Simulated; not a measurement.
**ZrH3: from a guess to a relaxed structure**

The task: take a trial cell of ZrH3 to zero force and stress.

Program: an electronic-structure code. Level of theory: DFT PBE, scalar-relativistic, plane waves, PAW. These are calculated values, not measurements.

## (1) Starting point

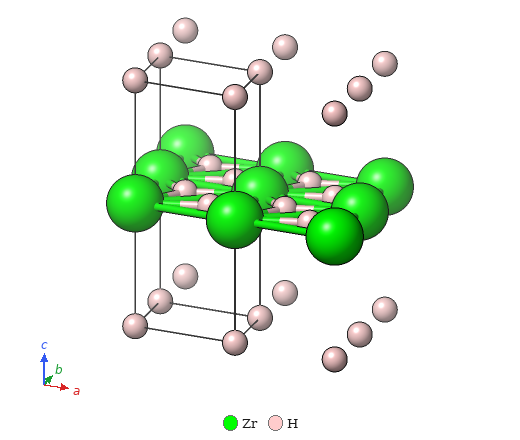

Start, viewed slightly off an axis; zirconium green, hydrogen pink. 2×2×1 cells are drawn. Atoms on the faces are drawn again on the opposite ones.

Coordinates:

```cif
data_structure
_symmetry_space_group_name_H-M 'P6/mmm'
_symmetry_Int_Tables_number 191
_cell_length_a 3.0550
_cell_length_b 3.0550
_cell_length_c 5.7956
_cell_angle_alpha 90.000
_cell_angle_beta 90.000
_cell_angle_gamma 120.000
_cell_volume 46.84
loop_
_atom_site_label
_atom_site_type_symbol
_atom_site_symmetry_multiplicity
_atom_site_Wyckoff_symbol
_atom_site_fract_x
_atom_site_fract_y
_atom_site_fract_z
_atom_site_occupancy
Zr1 Zr 1 b 0.00000 0.00000 0.50000 1
H1 H 2 d 0.33333 0.66667 0.50000 1
H2 H 1 a 0.00000 0.00000 0.00000 1
```

A structure generator made this guess: random cell by space group and Wyckoff sites (P6/mmm, No. 191). The dimensions are guesses.

## (2) A first look at the guess

input.yaml

```yaml
crystal:
  lattice:
    - [3.05499851, 0.0, 0.0]
    - [-1.52749925, 2.64570631, 0.0]
    - [0.0, 0.0, 5.7956171]
  atoms:
    - { symbol: Zr, position: [0.0, 0.0, 0.5] }
    - { symbol: H, position: [0.33333333, 0.66666667, 0.5] }
    - { symbol: H, position: [0.66666667, 0.33333333, 0.5] }
    - { symbol: H, position: [0.0, 0.0, 0.0] }
basis:
  ecutwfc: 420
kpoints:
  mp_grid: { grid: [6, 6, 4] }
hamiltonian:
  xc: pbe
scf:
  occupations: { method: gaussian, width: 0.1 }
  lower_state_search: "off"
output:
  forces: true
  stress: true
  eigenvalues: true
```

Run with:

```
$ dft run input.yaml --threads 1 --pin off --max-ram 2560MiB --backend cpu --events-out ev --progress --plain --runs-dir out
```

Output, cut to the lines that bear on the results:

```text
[...]
SCF converged after 8 iterations
Free energy (F): -4228.468900 eV
[...]
E sigma→0 (E₀):  -4228.464140 eV
Entropy (-TS):   -0.009520 eV (-2.380 meV/atom)
Fermi energy:    5.302389 eV
[...]
--- Forces (eV/Å), atoms counted from 1 ---
  atom   1  Zr     0.00000000    -0.00000000     0.00000000
  atom   2  H      0.00000000     0.00000000     0.00000000
  atom   3  H     -0.00000000    -0.00000000     0.00000000
  atom   4  H      0.00000000    -0.00000000     0.00000000
[...]
--- Stress (GPa, compression-positive) ---
       47.466635       0.000000       0.000000
        0.000000      47.466635       0.000000
        0.000000       0.000000     -21.552658
  P = ⅓ Tr σ = 24.4602 GPa (244.602 kbar)
--- Band table (eV; the first three rows and the last of 21) ---
  k-point 0: bands = ["-43.4531", "-21.4672", "-20.9818", "-20.9818", "-4.6239", "2.1826", "5.2305", "5.2305", "5.6024", "6.8760", "8.4995", "9.4259"]
[...]
```

Wall time 0.83 s (1 thread of AMD EPYC 7B13 (Zen 3), shared host); peak memory 0.33 GiB.

Read-out: pressure 24.5 GPa, largest force 0.00 eV/Å, gap on this mesh none (metal). A guess like this is first relaxed loosely on the coarse mesh.

## (3) A loose first relaxation

Changes to input.yaml since step 2:

```diff
@@ -23 +23,6 @@
   eigenvalues: true
+relax:
+  adjacent_minimum: "off"
+  f_tol: 0.04
+  max_steps: 70
+  cell: { stress_tol: 0.4 }
```

Run with:

```
$ dft run input.yaml --threads 1 --pin off --max-ram 2560MiB --backend cpu --events-out ev --progress --plain --runs-dir out
```

Output:

```text
Warning: RAYON_NUM_THREADS=1 ignored (pool sized by the plan → 1); use --threads N
Engine: dft, x86_64-unknown-linux-gnu
Pseudopotentials: kind: paw
Pseudopotential: Zr, paw, valence charge 12, recommended cutoff 420 eV (normal), Zr.paw
Pseudopotential: H, paw, valence charge 1, recommended cutoff 420 eV (normal), H.paw
Functional definition: PBE
  parameter kappa = 0.804
  parameter beta = 0.06672455060314922
  exchange = pbe_x(kappa = kappa, mu = beta*pi^2/3)
  correlation = pbe_c(beta = beta)
Crystal: 4 atoms, lattice volume = 46.844 Å³
Basis set: ecut = 420 eV, 907 PW (Γ), exchange–correlation on 48×48×80 points (8 copies of the dense FFT grid, shifted against one another)
Bands: 12, of which v1, the nominal top of the filled ones, is band 8 counted from 1 (7 counted from 0)
Symmetry: 24 space group operations
Space group: P6/mmm (ITA 191), of the structure as read, at distance tolerance 3.6e-5 Å
k-points: 21 of 144
Non-local potential: Zr, projectors of the file, l = 0: 3, l = 1: 2, l = 2: 2, l = 3: 2
Non-local potential: H, projectors of the file, l = 0: 2, l = 1: 1
PAW form: soft (Blöchl's): semilocal exchange-correlation on the pseudo side does not see the compensation charge
PAW one-centre angular grid: Zr, 590 points (default); XC on 64 Gauss nodes
PAW one-centre angular grid: H, 110 points (default); XC on 64 Gauss nodes
Initial density: superposition of atomic densities (neutral atoms: chi_scale 0, normalization atom), corrected by the library's trained network
Initial wavefunctions: pseudopotential atomic-orbital guess
Functional: x = pbe(κ = 0.804, μ = 0.2195149727645171), c = pbe(β = 0.06672455060314922)
SCF iter   1: F=—  HF=-4228.492167 eV  |F-HF|=—  |Δ(HF+E_count)|=         —  Δρ=1.18e-2  dr2=2.11e-1  ethr=1.77e-3  ⟨swp⟩=5.2  Hψ=1520  notcnv=0
preconditioner: auto → none  [metal: Δε(μ)=0.019 eV  Ē_g=7.532 eV  σ=0.100 eV  W_gap=0.11  n_scr=4 (ndim 8)  ℏωp=14.4 eV  f_vac=0.000  D(μ)=3.11/eV (n_scr^D=36)  sad-step TF]
SCF iter   2: F=—  HF=-4228.488548 eV  |F-HF|=—  |Δ(HF+E_count)|=   3.62e-3  Δρ=1.04e-2  dr2=1.58e-1  ethr=1.41e-3  ⟨swp⟩=1.0  Hψ=420  notcnv=0
SCF iter   3: F=—  HF=-4228.469146 eV  |F-HF|=—  |Δ(HF+E_count)|=   1.94e-2  Δρ=5.69e-3  dr2=2.42e-2  ethr=1.05e-3  ⟨swp⟩=1.8  Hψ=267  notcnv=0
SCF iter   4: F=—  HF=-4228.469550 eV  |F-HF|=—  |Δ(HF+E_count)|=   4.05e-4  Δρ=1.70e-3  dr2=4.46e-3  ethr=1.61e-4  ⟨swp⟩=1.6  Hψ=414  notcnv=0  defer=4
SCF iter   5: F=—  HF=-4228.468932 eV  |F-HF|=—  |Δ(HF+E_count)|=   6.18e-4  Δρ=2.14e-4  dr2=1.98e-5  ethr=2.97e-5  ⟨swp⟩=1.1  Hψ=275  notcnv=0  defer=4
SCF iter   6: F=—  HF=-4228.468901 eV  |F-HF|=—  |Δ(HF+E_count)|=   3.12e-5  Δρ=1.13e-4  dr2=4.39e-6  ethr=1.32e-7  ⟨swp⟩=2.3  Hψ=353  notcnv=0  defer=4
SCF iter   7: F=—  HF=-4228.468900 eV  |F-HF|=—  |Δ(HF+E_count)|=   9.25e-7  Δρ=3.35e-5  dr2=1.76e-6  ethr=2.93e-8  ⟨swp⟩=2.4  Hψ=364  notcnv=0  defer=4
SCF iter   8: F=-4228.468900 eV  HF=-4228.468900 eV  |F-HF|=2.61e-9  |Δ(HF+E_count)|=   1.63e-7  Δρ=3.64e-6  dr2=5.30e-9  ethr=6.67e-10  ⟨swp⟩=4.4  Hψ=1028  notcnv=0
SCF 1 converged in 8 iterations: F = -4228.468900 eV  dr2 = 5.30e-9
relax step   1: F+E_penalty+E_count = -4228.46889963 eV  Δ(F+E_penalty+E_count) = +0.000e0 eV  max|allowed force component| = 2.313e-18 eV/Å  Δτ_max = 0.0000 Å  P = +24.460 GPa  Ω = 46.844 Å³  (8 SCF iters, dr2 threshold 1.00e-7 eV, accepted)
Crystal: 4 atoms, lattice volume = 50.058 Å³
Basis set: ecut = 420 eV, 991 PW (Γ), exchange–correlation on 48×48×80 points (8 copies of the dense FFT grid, shifted against one another)
Initial density: handed on by an earlier stage of this run
Initial wavefunctions: those handed on with the density
SCF iter   1: F=—  HF=-4229.802997 eV  |F-HF|=—  |Δ(HF+E_count)|=         —  Δρ=2.17e-2  dr2=6.40e-1  ethr=3.10e-3  ⟨swp⟩=6.6  Hψ=1514  notcnv=0
preconditioner: auto → none  [insulator: Δε(μ)=0.149 eV  Ē_g=6.957 eV  σ=0.100 eV  W_gap=0.71  n_scr=4 (ndim 8)  ℏωp=13.9 eV  f_vac=0.000  D(μ)=1.15/eV (n_scr^D=2)  ε∞_Penn≈5.0]
SCF iter   2: F=—  HF=-4229.678923 eV  |F-HF|=—  |Δ(HF+E_count)|=   1.24e-1  Δρ=6.40e-3  dr2=5.48e-2  ethr=3.10e-3  ⟨swp⟩=2.0  Hψ=465  notcnv=0  defer=3
SCF iter   3: F=—  HF=-4229.672571 eV  |F-HF|=—  |Δ(HF+E_count)|=   6.35e-3  Δρ=2.79e-3  dr2=3.05e-3  ethr=3.66e-4  ⟨swp⟩=1.1  Hψ=382  notcnv=0  defer=4
SCF iter   4: F=—  HF=-4229.672333 eV  |F-HF|=—  |Δ(HF+E_count)|=   2.38e-4  Δρ=3.90e-4  dr2=1.06e-4  ethr=2.04e-5  ⟨swp⟩=2.0  Hψ=311  notcnv=0  defer=4
SCF iter   5: F=—  HF=-4229.672310 eV  |F-HF|=—  |Δ(HF+E_count)|=   2.30e-5  Δρ=1.57e-4  dr2=1.51e-5  ethr=7.09e-7  ⟨swp⟩=1.3  Hψ=268  notcnv=0  defer=4
SCF iter   6: F=-4229.672309 eV  HF=-4229.672309 eV  |F-HF|=1.63e-7  |Δ(HF+E_count)|=   1.44e-6  Δρ=2.65e-5  dr2=3.32e-7  ethr=2.67e-9  ⟨swp⟩=5.5  Hψ=1232  notcnv=0
SCF 2 converged in 6 iterations: F = -4229.672309 eV  dr2 = 3.32e-7
relax step   2: F+E_penalty+E_count = -4229.67230853 eV  Δ(F+E_penalty+E_count) = -1.203e0 eV  max|allowed force component| = 1.012e-18 eV/Å  Δτ_max = 0.0000 Å  P = +9.084 GPa  Ω = 50.058 Å³  energy of the carried Pulay correction = -3.940e-3 eV  (6 SCF iters, dr2 threshold 4.00e-7 eV, accepted)
Crystal: 4 atoms, lattice volume = 50.197 Å³
Basis set: ecut = 420 eV, 989 PW (Γ), exchange–correlation on 48×48×80 points (8 copies of the dense FFT grid, shifted against one another)
iter 1 solved again at ethr=9.91e-4 eV; its pass at ethr=3.10e-3 eV (dr2=1.49e-1 eV) is discarded
SCF iter   1: F=—  HF=-4230.395632 eV  |F-HF|=—  |Δ(HF+E_count)|=         —  Δρ=1.19e-2  dr2=1.49e-1  ethr=9.91e-4  ⟨swp⟩=1.0  Hψ=1894  notcnv=0
preconditioner: auto → none  [metal: Δε(μ)=0.072 eV  Ē_g=6.884 eV  σ=0.100 eV  W_gap=0.38  n_scr=8 (ndim 8)  ℏωp=13.9 eV  f_vac=0.000  D(μ)=2.04/eV (n_scr^D=22)]
SCF iter   2: F=—  HF=-4230.367840 eV  |F-HF|=—  |Δ(HF+E_count)|=   2.78e-2  Δρ=2.52e-3  dr2=1.99e-3  ethr=9.91e-4  ⟨swp⟩=2.0  Hψ=325  notcnv=0
SCF iter   3: F=—  HF=-4230.368026 eV  |F-HF|=—  |Δ(HF+E_count)|=   1.85e-4  Δρ=1.48e-3  dr2=6.61e-4  ethr=1.33e-5  ⟨swp⟩=1.8  Hψ=454  notcnv=0  defer=1
SCF iter   4: F=—  HF=-4230.368144 eV  |F-HF|=—  |Δ(HF+E_count)|=   1.18e-4  Δρ=1.80e-4  dr2=1.71e-5  ethr=4.41e-6  ⟨swp⟩=1.9  Hψ=266  notcnv=0  defer=1
SCF iter   5: F=—  HF=-4230.368143 eV  |F-HF|=—  |Δ(HF+E_count)|=   5.39e-7  Δρ=5.68e-5  dr2=9.54e-7  ethr=1.14e-7  ⟨swp⟩=2.2  Hψ=319  notcnv=0  defer=1
SCF iter   6: F=-4230.368144 eV  HF=-4230.368144 eV  |F-HF|=3.33e-9  |Δ(HF+E_count)|=   4.99e-7  Δρ=7.97e-6  dr2=3.16e-8  ethr=2.67e-9  ⟨swp⟩=5.4  Hψ=1193  notcnv=0
SCF 3 converged in 6 iterations: F = -4230.368144 eV  dr2 = 3.16e-8
relax step   3: F+E_penalty+E_count = -4230.36814384 eV  Δ(F+E_penalty+E_count) = -6.958e-1 eV  max|allowed force component| = 2.385e-18 eV/Å  Δτ_max = 0.0000 Å  P = +2.816 GPa  Ω = 50.197 Å³  energy of the carried Pulay correction = -4.411e-3 eV  (6 SCF iters, dr2 threshold 4.00e-7 eV, accepted)
[... 12 lines left out ...]
relax step   4: F+E_penalty+E_count = -4230.89189646 eV  Δ(F+E_penalty+E_count) = -5.238e-1 eV  max|allowed force component| = 5.782e-19 eV/Å  Δτ_max = 0.0000 Å  P = -0.405 GPa  Ω = 49.245 Å³  energy of the carried Pulay correction = -3.637e-3 eV  (6 SCF iters, dr2 threshold 4.00e-7 eV, accepted)
[... 12 lines left out ...]
relax step   5: F+E_penalty+E_count = -4231.34441021 eV  Δ(F+E_penalty+E_count) = -4.525e-1 eV  max|allowed force component| = 7.770e-19 eV/Å  Δτ_max = 0.0000 Å  P = -2.108 GPa  Ω = 47.696 Å³  energy of the carried Pulay correction = -2.132e-3 eV  (6 SCF iters, dr2 threshold 4.00e-7 eV, accepted)
[... 12 lines left out ...]
relax step   6: F+E_penalty+E_count = -4231.73593098 eV  Δ(F+E_penalty+E_count) = -3.915e-1 eV  max|allowed force component| = 5.602e-19 eV/Å  Δτ_max = 0.0000 Å  P = -2.054 GPa  Ω = 45.419 Å³  energy of the carried Pulay correction = +3.351e-4 eV  (6 SCF iters, dr2 threshold 4.00e-7 eV, accepted)
[... 12 lines left out ...]
relax step   7: F+E_penalty+E_count = -4232.05676448 eV  Δ(F+E_penalty+E_count) = -3.208e-1 eV  max|allowed force component| = 6.144e-19 eV/Å  Δτ_max = 0.0000 Å  P = -1.110 GPa  Ω = 43.121 Å³  energy of the carried Pulay correction = +2.968e-3 eV  (6 SCF iters, dr2 threshold 4.00e-7 eV, accepted)
[... 12 lines left out ...]
relax step   8: F+E_penalty+E_count = -4232.21526306 eV  Δ(F+E_penalty+E_count) = -1.585e-1 eV  max|allowed force component| = 5.421e-19 eV/Å  Δτ_max = 0.0000 Å  P = -0.286 GPa  Ω = 41.530 Å³  energy of the carried Pulay correction = +4.777e-3 eV  (6 SCF iters, dr2 threshold 4.00e-7 eV, accepted)
[... 14 lines left out ...]
relax step   9: F+E_penalty+E_count = -4232.21555431 eV  Δ(F+E_penalty+E_count) = -2.913e-4 eV  max|allowed force component| = 5.240e-19 eV/Å  Δτ_max = 0.0000 Å  P = -0.055 GPa  Ω = 41.415 Å³  energy of the carried Pulay correction = +4.928e-3 eV  (6 SCF iters, dr2 threshold 4.00e-7 eV, accepted)
Basis set: ecut = 420 eV, 811 PW (Γ), exchange–correlation on 48×48×54 points (8 copies of the dense FFT grid, shifted against one another)
Initial wavefunctions: pseudopotential atomic-orbital guess (no wavefunctions were taken with the density)
iter 1 solved again at ethr=5.83e-7 eV; its pass at ethr=3.10e-3 eV (dr2=8.75e-5 eV) is discarded
SCF iter   1: F=—  HF=-4232.230989 eV  |F-HF|=—  |Δ(HF+E_count)|=         —  Δρ=1.27e-3  dr2=8.12e-5  ethr=5.83e-7  ⟨swp⟩=2.6  Hψ=1908  notcnv=0
preconditioner: auto → none  [metal: Δε(μ)=0.021 eV  Ē_g=7.388 eV  σ=0.100 eV  W_gap=0.12  n_scr=8 (ndim 8)  ℏωp=15.3 eV  f_vac=0.000  D(μ)=0.99/eV (n_scr^D=8)]
SCF iter   2: F=—  HF=-4232.232297 eV  |F-HF|=—  |Δ(HF+E_count)|=   1.31e-3  Δρ=6.44e-4  dr2=1.95e-5  ethr=5.41e-7  ⟨swp⟩=2.0  Hψ=318  notcnv=0
SCF iter   3: F=—  HF=-4232.232733 eV  |F-HF|=—  |Δ(HF+E_count)|=   4.36e-4  Δρ=2.36e-5  dr2=6.95e-8  ethr=1.30e-7  ⟨swp⟩=2.0  Hψ=329  notcnv=0
SCF iter   4: F=—  HF=-4232.232736 eV  |F-HF|=—  |Δ(HF+E_count)|=   2.65e-6  Δρ=5.17e-6  dr2=4.51e-9  ethr=4.63e-10  ⟨swp⟩=2.0  Hψ=396  notcnv=0
iter 5 did not close the SCF: its close was put off for the readings that it lacked (scf_convergence_deferred on its scf_iter line)
SCF iter   5: F=-4232.232736 eV  HF=-4232.232736 eV  |F-HF|=6.62e-10  |Δ(HF+E_count)|=   1.05e-8  Δρ=1.41e-6  dr2=3.59e-10  ethr=3.00e-11  ⟨swp⟩=2.0  Hψ=335  notcnv=0
SCF iter   6: F=-4232.232736 eV  HF=-4232.232736 eV  |F-HF|=9.09e-12  |Δ(HF+E_count)|=  7.48e-10  Δρ=2.02e-7  dr2=1.03e-11  ethr=2.39e-12  ⟨swp⟩=2.0  Hψ=769  notcnv=0
SCF 10 converged in 6 iterations: F = -4232.232736 eV  dr2 = 1.03e-11
relax step  10: F+E_penalty+E_count = -4232.23273591 eV  Δ(F+E_penalty+E_count) = -1.718e-2 eV  max|allowed force component| = 9.216e-19 eV/Å  Δτ_max = 0.0000 Å  P = +0.134 GPa  Ω = 41.415 Å³  stress off target by 3.02e-1 GPa  SCF on the basis re-selected at this cell (its energy is not comparable with the rows above)  (6 SCF iters)
basis re-selected at this cell: Δ(F+E_penalty+E_count) = -1.718e-2 eV, ΔP = +0.189 GPa vs the last step (what re-selecting the basis moved, of the pressure what is left beyond the Pulay correction that the steps carried, after the strain that the cell walked since its last selection, with what the two solves' SCF thresholds leave and, on support functions, any second-order correction that the steps lacked; it is no measure of the basis error at this ecutwfc). The dense FFT grid was sized anew with the basis: this SCF ran on 24×24×27 points, the steps before it on 24×24×40, so part of this shift can come from that change (see relax.cell in the input reference). This SCF's stress stands 3.02e-1 GPa from its target on what of the cell is left free (relax.cell.stress_tol is 4.00e-1 GPa) and its largest allowed force component is 9.22e-19 eV/Å (relax.f_tol is 4.00e-2 eV/Å): within both
SCF converged after 6 iterations
Free energy (F): -4232.232736 eV
Harris-Foulkes:  -4232.232736 eV  (|F-HF|=9.09e-12)
Internal energy: -4232.227766 eV  (E = F + TS)
E sigma→0 (E₀):  -4232.230251 eV
Entropy (-TS):   -0.004970 eV (-1.243 meV/atom)
Fermi energy:    7.569999 eV
--- Per-component energies (eV) ---
  E_band       = -180.414098
  E_kinetic    = 374.353229
  E_local      = -932.843845  (includes V_loc(G=0)·N_el)
  E_nonlocal   = 82.766785
  E_hartree    = 301.665226
  E_xc         = -189.099476
  E_vxc        = -226.373594  (∫ρ·V_xc dr)
  E_paw        = -2955.068714  (= ΣΔE_a)
  E_vpaw       = -81.643361  (= ΣTr[D̂ρ^β])
  E_aug_tail   = -0.003778  (compensation charges beyond the density's cutoff)
  E_ewald      = -913.997192
  E_smearing   = -0.004970  (= −TS)
  E_closure    = 0.000000  (closes the sum)
  Σ components = -4232.232736   (vs F -4232.232736, Δ=0.00e0)
--- Forces (eV/Å), atoms counted from 1 ---
  atom   1  Zr    -0.00000000     0.00000000     0.00000000
  atom   2  H     -0.00000000    -0.00000000     0.00000000
  atom   3  H      0.00000000     0.00000000     0.00000000
  atom   4  H     -0.00000000    -0.00000000     0.00000000
  max |Σ_I F_I| component: 7.23e-20 eV/Å
--- Stress (GPa, compression-positive) ---
        0.301707       0.000000       0.000000
        0.000000       0.301707       0.000000
        0.000000       0.000000      -0.201823
  P = ⅓ Tr σ = 0.1339 GPa (1.339 kbar)
--- Band table (eV; the first three rows and the last of 21) ---
  k-point 0: bands = ["-41.9796", "-19.9185", "-19.8484", "-19.8484", "-1.1851", "2.1556", "7.4371", "7.4371", "7.5221", "10.2786", "10.2786", "12.8230"]
  k-point 1: bands = ["-41.9770", "-19.9799", "-19.8461", "-19.8461", "-0.9700", "2.8626", "7.4924", "7.4924", "7.5752", "9.9296", "9.9296", "11.0780"]
  k-point 2: bands = ["-41.9744", "-20.0404", "-19.8438", "-19.8438", "-0.7663", "3.8294", "7.5491", "7.5491", "7.6297", "9.6251", "9.6251", "9.9264"]
  k-point 20: bands = ["-41.9320", "-20.1287", "-20.1287", "-19.9878", "2.7093", "2.7093", "5.6338", "6.9942", "6.9942", "9.6866", "12.5995", "13.0851"]
--- Relaxed structure (9 steps of the walk, 9 accepted, 1 SCFs on fresh bases) ---
  F+E_penalty+E_count = -4232.23273591 eV   max|allowed force component| = 9.216e-19 eV/Å   (the final SCF, on the basis selected at the relaxed cell)
  cell:  # Å, volume = 41.4151 Å³
    - [3.4989985227828213, -3.3062991509484194e-9, 0.0]
    - [-1.7494992585280718, 3.0302216101872963, 0.0]
    - [0.0, 0.0, 3.9060751676664336]
  atoms:
    - { symbol: Zr, position: [-3.174992667102938e-34, -3.6018135899534026e-35, 0.5000000000000001] }
    - { symbol: H, position: [0.3333333333333334, 0.6666666666666667, 0.5000000000000001] }
    - { symbol: H, position: [0.6666666666666667, 0.3333333333333334, 0.5000000000000001] }
    - { symbol: H, position: [4.916683106313677e-35, -4.966711318274475e-35, 0.0] }
```

It took 7.5 s on 1 thread of AMD EPYC 7B13 (Zen 3), shared host; peak memory 0.34 GiB.

The steps of the relaxation:

```
step  energy from step 1 (eV/cell)  largest force component (eV/Å)  pressure (GPa)  volume (Å³)
   1                        0.0000                          0.0000           24.46        46.84
   2                       -1.2034                          0.0000            9.08        50.06
   3                       -1.8992                          0.0000            2.82        50.20
   4                       -2.4230                          0.0000           -0.40        49.25
   5                       -2.8755                          0.0000           -2.11        47.70
   6                       -3.2670                          0.0000           -2.05        45.42
   7                       -3.5879                          0.0000           -1.11        43.12
   8                       -3.7464                          0.0000           -0.29        41.53
   9                       -3.7467                          0.0000           -0.06        41.42
  10                       -3.7638                          0.0000            0.13        41.42
```

Step 1 is the start. Step 10 repeats the geometry before it on a plane-wave basis chosen anew for that cell, so its energy need not be comparable with the rows above.

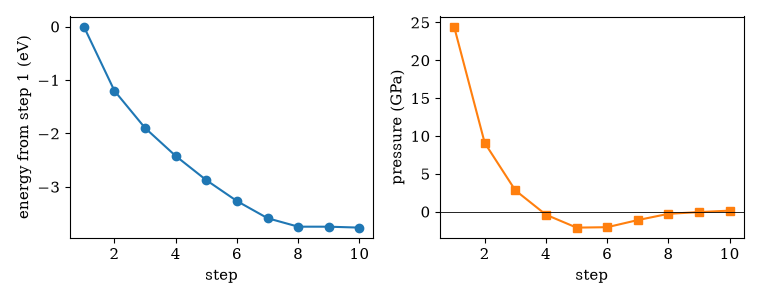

Energy and pressure along the relaxation.

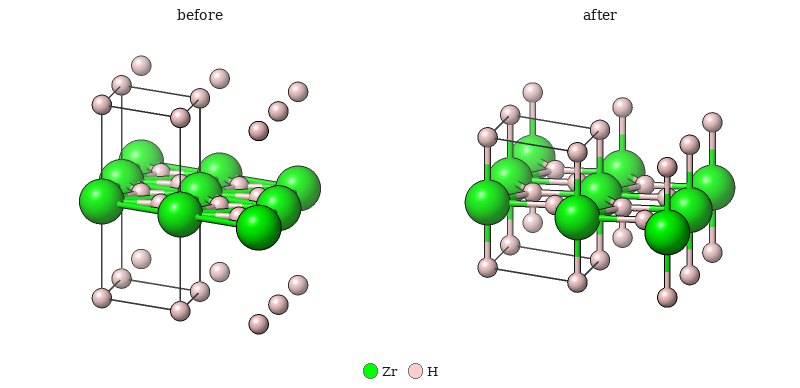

Before and after, at one scale.

|  | before | after | change |
| --- | --- | --- | --- |
| a (Å) | 3.055 | 3.499 | +14.5 % |
| b (Å) | 3.055 | 3.499 | +14.5 % |
| c (Å) | 5.796 | 3.906 | -32.6 % |
| volume (Å³/atom) | 11.71 | 10.35 | -11.6 % |
| shortest distance (Å) | 1.764 | 1.953 | +10.7 % |
| space group (0.01 Å) | P6/mmm | P6/mmm | same |

Forces and stress were held to the start's 24 operations: a distortion of lower symmetry was not tested.

[end of part 1 of 2]
